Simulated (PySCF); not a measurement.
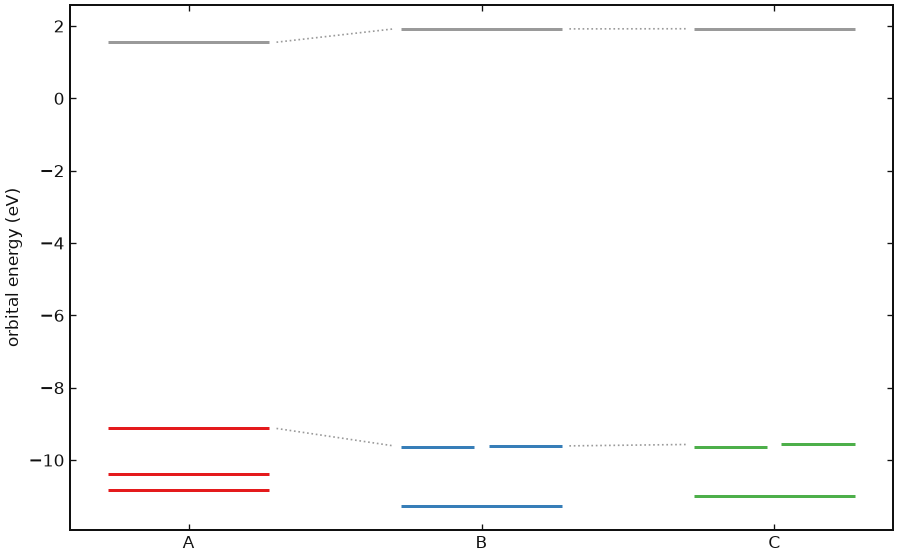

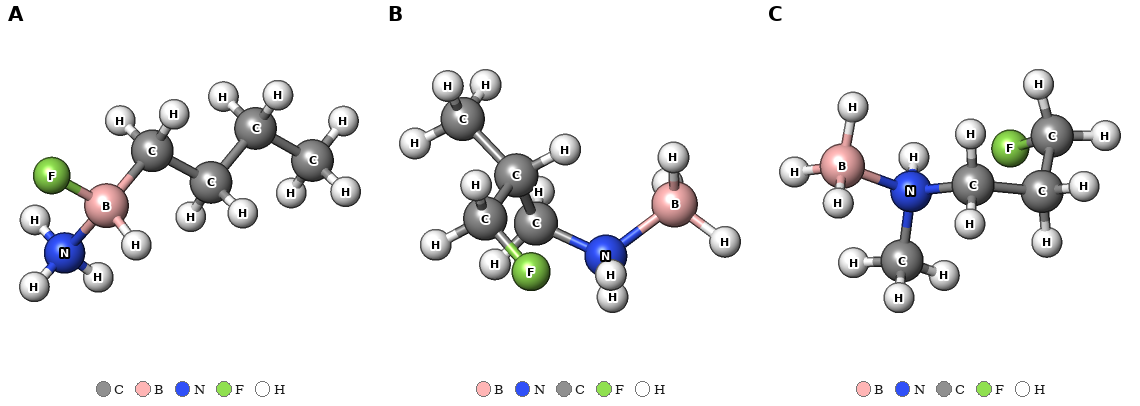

Related molecules: A is C₄H₁₃BFN, SMILES CCCC[B@H-]([NH3+])F; B is C₄H₁₃BFN, SMILES [BH3-][NH2+]C[C@@H](C)CF; C is C₄H₁₃BFN, SMILES [BH3-][N@H+](C)CCCF. Frontier orbital energies, ωB97X-D/def2-SVPD in PySCF, at a GFN2-xTB geometry (no frequency check); drawn are at most three filled levels and, in grey, the LUMO with any level within 0.03 eV of it; dotted lines join the HOMOs and the LUMOs.

What does the change do to the frontier levels?

From A to B the HOMO falls by 0.48 eV and the LUMO rises by 0.37 eV, so the separation goes from 10.68 to 11.53 eV. From A to C the HOMO falls by 0.44 eV and the LUMO rises by 0.37 eV, so the separation goes from 10.68 to 11.49 eV.

Caveats, for all or some of the runs: empty levels above zero depend strongly on the basis; one conformer of a flexible molecule; the tight-binding geometry is rougher than a DFT one and adds to the error.

Run times: 3 timed runs behind this (TDDFT wB97X-D/def2-SVPD; inputs of 20 atoms) needed 76 to 85 s of wall time each, on one thread of Arm Neoverse V1. The hosts were shared with other jobs, which can slow a run.
